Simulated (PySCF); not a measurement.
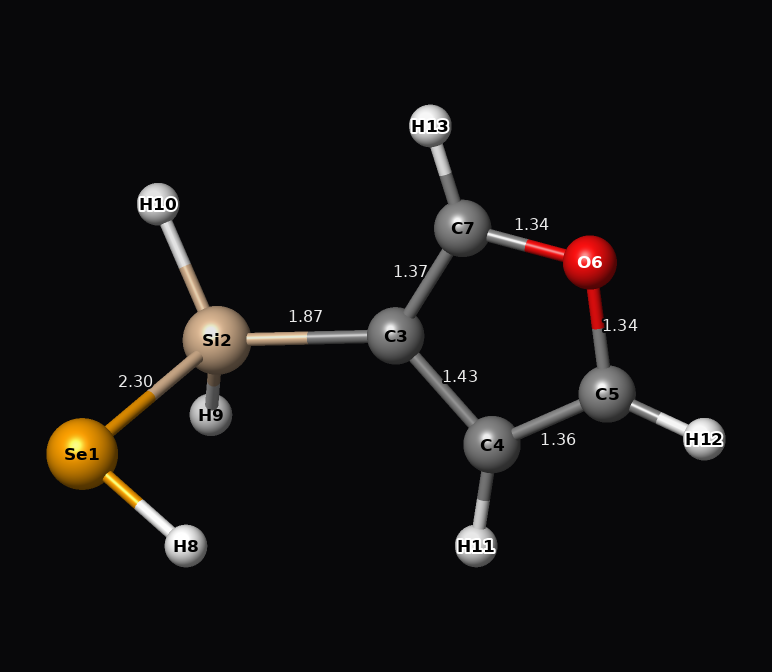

Bond lengths are marked in Å; every bond is drawn as one stick. The computed structure is the end point of a GFN2-xTB optimisation. No frequency run is at hand to confirm it as a minimum.

Assign a bond order to each marked bond.

Se1–Si2 single; Si2–C3 single; C3–C4 aromatic; C3–C7 aromatic; C4–C5 aromatic; C5–O6 aromatic; O6–C7 aromatic.

Give the structure as SMILES.

[SeH][SiH2]c1ccoc1

Cost: the TDDFT B3LYP/def2-SVPD run behind this (13 atoms in its input) took 86 s of wall time on one thread of Arm Neoverse N1, with a peak memory of 0.9 GiB. The host was shared with other jobs, which can slow a run.
